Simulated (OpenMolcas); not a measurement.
## A ladder of methods for C3H12GaN (SMILES C[Ga-](C)(C)[NH3+])

C3H12GaN: 17 atoms, total charge 0, spin state singlet. SMILES: `C[Ga-](C)(C)[NH3+]`. The coordinates come from a PBE0-D4/def2-TZVP relaxation.

Quantity: the vertical energy of the triplet above the singlet, in eV. The values are calculated.

| level | kind | program | value (eV) | CPU time (all runs) |
| --- | --- | --- | --- | --- |
| HF/6-31G* (spherical functions) | Hartree–Fock | OpenMolcas | 6.89 | 59 s |
| SVWN5/6-31G* (spherical functions) | LDA | OpenMolcas | 5.83 | 4.2 min |
| BLYP/6-31G* (spherical functions) | GGA | OpenMolcas | 5.76 | 8.1 min |
| PBE/6-31G* (spherical functions) | GGA | OpenMolcas | 5.87 | 6.4 min |
| revPBE/6-31G* (spherical functions) | GGA | OpenMolcas | 5.93 | 6.9 min |
| TPSS/6-31G* (spherical functions) | meta-GGA | OpenMolcas | 6.08 | 11 min |
| r2SCAN/6-31G* (spherical functions) | meta-GGA | OpenMolcas | 6.23 | 8.9 min |

All-electron rows without a relativistic Hamiltonian named are non-relativistic. The values span 5.76 to 6.89 eV. A triplet this far above the singlet is often a Rydberg-like or dissociative state; sets without diffuse functions put Rydberg states too high. The upper state's dipole differs much between rows, so they may not all be the same state. CPU times are rough (shared hosts).

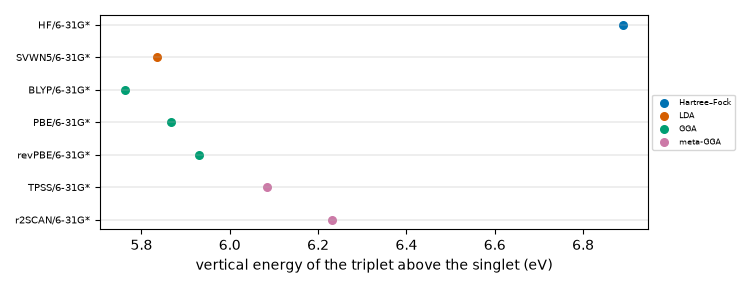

The values of the table, level by level.

Hardware for the timed run behind this: one thread of Arm Neoverse V2. The machine was shared with other jobs.
